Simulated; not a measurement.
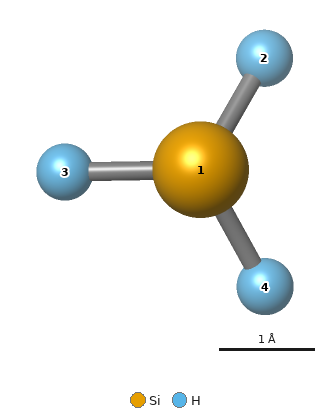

*The structure as given in the input (ball-and-stick view, seen on its broad side; atoms are numbered from 1 in the order of the input).*

Run report: SiH$_{3}$, geometry relaxation

SiH$_{3}$, multiplicity 2, computed with PBE0/def2-SVP, UKS.

Figures and captions count atoms from 1; the log counts them from 0 in places.

Input file:
```yaml
crystal:
  periodic: [false, false, false]
  atoms:
    - {symbol: Si, position_ang: [-0.035700, 0.346500, -0.187000]}
    - {symbol: H, position_ang: [-1.128300, 0.045700, -1.152800]}
    - {symbol: H, position_ang: [1.060500, 1.064900, -0.875600]}
    - {symbol: H, position_ang: [-0.602300, 1.202400, 0.891700]}
basis:
  gaussian:
    orbitals: def2-SVP
magnetization:
  spin_polarized: true
  initial_magnetization: 1
hamiltonian:
  xc: pbe0
relax: {}
```

Launch command:
```bash
dft run molecule.yaml --threads 1 --pin off --max-ram 3480MiB --events-out events.jsonl --progress --plain --runs-dir runs
```

What the program printed:
```
The last accepted step is kept in runs//last_step.txt (removed where the run ends without a failure and the disk answers)
Functional definition: PBE0
  name "PBE0"
  parameter a = 0.25
  parameter kappa = 0.804
  parameter beta = 0.06672455060314922
  exchange = (1 - a)*pbe_x(kappa = kappa, mu = beta*pi^2/3) + a*exact_x
  correlation = pbe_c(beta = beta)
338 factors; integrals over basis functions are off by at most 1.2e-4 eV
mean field evaluation 1: about -7918.4405 eV, gradient 5.2e0 eV
mean field evaluation 2: about -7918.6573 eV, gradient 1.7e0 eV
mean field evaluation 4: about -7918.6838 eV, gradient 6.2e-2 eV
mean field evaluation 8: about -7918.6839 eV, gradient 9.3e-4 eV
mean field -7918.68385136 eV, -291.0062640607 hartree, gradient 4.2e-5 eV, S^2 0.752197; 0 other end points of the search recorded, 0 dependent functions left out
the calculation of the forces begins
reference -7918.68387067 eV, -291.0062647704 hartree; 9, 8 occupied and 24, 25 virtual orbitals, 338 factors
relax step   1: F+E_penalty+E_count = -7918.68385136 eV  Δ(F+E_penalty+E_count) = +0.000e0 eV  max|allowed force component| = 2.724e-1 eV/Å  Δτ_max = 0.0000 Å  (20 SCF iters, accepted)
these checks for a lower state are left out or cut short: starts, cluster_reference, orbital_swaps, neighbouring_geometries, increment
338 factors; integrals over basis functions are off by at most 1.2e-4 eV
mean field evaluation 16: about -7918.6969 eV, gradient 2.1e-5 eV
mean field -7918.69686598 eV, -291.0067423392 hartree, gradient 2.1e-5 eV, S^2 0.752515; 0 other end points of the search recorded, 0 dependent functions left out
the calculation of the forces begins
reference -7918.69688516 eV, -291.0067430442 hartree; 9, 8 occupied and 24, 25 virtual orbitals, 338 factors
relax step   2: F+E_penalty+E_count = -7918.69686598 eV  Δ(F+E_penalty+E_count) = -1.301e-2 eV  max|allowed force component| = 6.535e-2 eV/Å  Δτ_max = 0.0507 Å  (22 SCF iters, accepted)
these checks for a lower state are left out or cut short: starts, cluster_reference, orbital_swaps, neighbouring_geometries, increment
338 factors; integrals over basis functions are off by at most 1.2e-4 eV
mean field -7918.69766195 eV, -291.0067715906 hartree, gradient 1.0e-5 eV, S^2 0.752411; 0 other end points of the search recorded, 0 dependent functions left out
the calculation of the forces begins
reference -7918.69768118 eV, -291.0067722972 hartree; 9, 8 occupied and 24, 25 virtual orbitals, 338 factors
relax step   3: F+E_penalty+E_count = -7918.69766195 eV  Δ(F+E_penalty+E_count) = -7.960e-4 eV  max|allowed force component| = 3.091e-2 eV/Å  Δτ_max = 0.0139 Å  (21 SCF iters, accepted)
these checks for a lower state are left out or cut short: starts, cluster_reference, orbital_swaps, neighbouring_geometries, increment
338 factors; integrals over basis functions are off by at most 1.2e-4 eV
mean field -7918.69773587 eV, -291.0067743071 hartree, gradient 3.9e-5 eV, S^2 0.752434; 0 other end points of the search recorded, 0 dependent functions left out
the calculation of the forces begins
reference -7918.69775509 eV, -291.0067750133 hartree; 9, 8 occupied and 24, 25 virtual orbitals, 338 factors
relax step   4: F+E_penalty+E_count = -7918.69773587 eV  Δ(F+E_penalty+E_count) = -7.392e-5 eV  max|allowed force component| = 3.397e-3 eV/Å  Δτ_max = 0.0032 Å  (18 SCF iters, accepted)
338 factors; integrals over basis functions are off by at most 1.2e-4 eV
mean field evaluation 32: about -7918.6979 eV, gradient 5.8e-2 eV
```

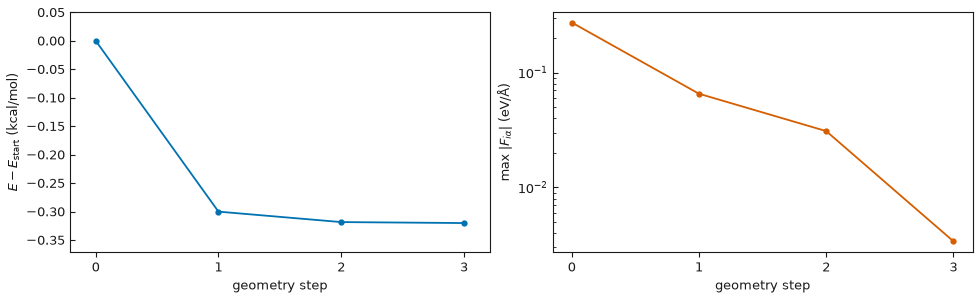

*Progress of the relaxation, step by step (the first geometry is step 0 here and step 1 in the log).*

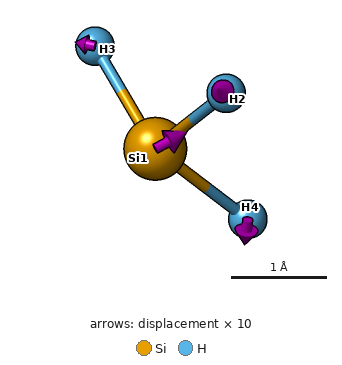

*The starting structure with the displacements as pink arrows, magnified 10 times (ball-and-stick view, seen at a tilt). The two geometries are laid on each other by the best rigid fit.*

The largest move after the best rigid fit is that of Si1, 0.040 Å. By element the largest moves are Si 0.040 Å, H 0.034 Å. Distances before and after: Si1–H3 1.481 → 1.494 Å, Si1–H2 1.489 → 1.494 Å. Among the angles that change: H2–Si1–H4 107.9° → 111.3°. After 3 geometry steps the energy has fallen by 0.32 kcal/mol. Largest force component: 0.27 eV/Å at the start, 0.0034 eV/Å at the end. (Atoms are counted from 1 in the order of the input.)

```
mean field -7918.69773587 eV, -291.0067743071 hartree, gradient 3.9e-5 eV, S^2 0.752434; 1 other end points of the search recorded, 0 dependent functions left out
the calculation of the forces begins
reference -7918.69775509 eV, -291.0067750133 hartree; 9, 8 occupied and 24, 25 virtual orbitals, 338 factors
Total energy: -7918.69775509 eV, -291.0067750133 hartree
Atom 0 at    -0.058783     0.377221    -0.198454 Å, force    -0.001042     0.003397    -0.001648 eV/Å
Atom 1 at    -1.134532     0.018225    -1.171135 Å, force     0.002689     0.000848     0.002673 eV/Å
Atom 2 at     1.082808     1.060164    -0.878600 Å, force    -0.002911    -0.001952     0.001853 eV/Å
Atom 3 at    -0.595294     1.203889     0.924488 Å, force     0.001264    -0.002293    -0.002878 eV/Å
Dipole moment:     0.002306    -0.005688     0.002624 e Å
```

Trajectory as extended XYZ (Å, eV, eV/Å), 4 frames, from step=1 to step=4:
```
4
Properties=species:S:1:pos:R:3:forces:R:3 step=1 energy=-7918.68385
Si   -0.0357    0.3465   -0.1870   -0.2572   0.0926   0.0145
H    -1.1283    0.0457   -1.1528   -0.0461  -0.1600  -0.1036
H     1.0605    1.0649   -0.8756    0.2724   0.0598  -0.1037
H    -0.6023    1.2024    0.8917    0.0309   0.0076   0.1928
4
Properties=species:S:1:pos:R:3:forces:R:3 step=2 energy=-7918.69687
Si   -0.0633    0.3862   -0.2024   -0.0154  -0.0498   0.0324
H    -1.1358    0.0111   -1.1762    0.0285   0.0453   0.0399
H     1.0865    1.0579   -0.8782   -0.0146   0.0189  -0.0070
H    -0.5931    1.2044    0.9330    0.0015  -0.0143  -0.0653
4
Properties=species:S:1:pos:R:3:forces:R:3 step=3 energy=-7918.69766
Si   -0.0576    0.3745   -0.1972    0.0031   0.0309  -0.0183
H    -1.1347    0.0198   -1.1703    0.0058  -0.0072   0.0024
H     1.0826    1.0611   -0.8791   -0.0148  -0.0166   0.0132
H    -0.5961    1.2041    0.9229    0.0059  -0.0071   0.0027
4
Properties=species:S:1:pos:R:3:forces:R:3 step=4 energy=-7918.69774
Si   -0.0588    0.3772   -0.1985   -0.0010   0.0034  -0.0016
H    -1.1345    0.0182   -1.1711    0.0027   0.0008   0.0027
H     1.0828    1.0602   -0.8786   -0.0029  -0.0020   0.0019
H    -0.5953    1.2039    0.9245    0.0013  -0.0023  -0.0029
```

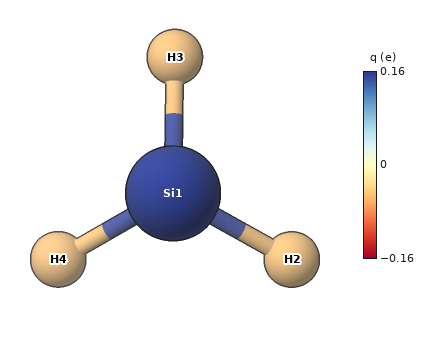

*Mulliken charges, as the colour of each atom (ball-and-stick view, seen on its broad side; atoms are numbered from 1 in the order of the input).*

By element: Si +0.15 and H −0.05 e.

Results in brief:

| quantity | value |
| --- | --- |
| outcome | converged |
| total energy | −291.006775 hartree |
| basis functions | 33 |
| largest force | 0.004 eV/Å |
| ⟨S²⟩ | 0.752 |
| SCF solution under orbital rotations | stable |
| dipole moment | 0.03 D |
| hardware | 1 thread of Arm Neoverse V2, 24 GiB of memory available, shared host |
| wall time | 2.5 s |
| peak memory | 0.089 GiB |
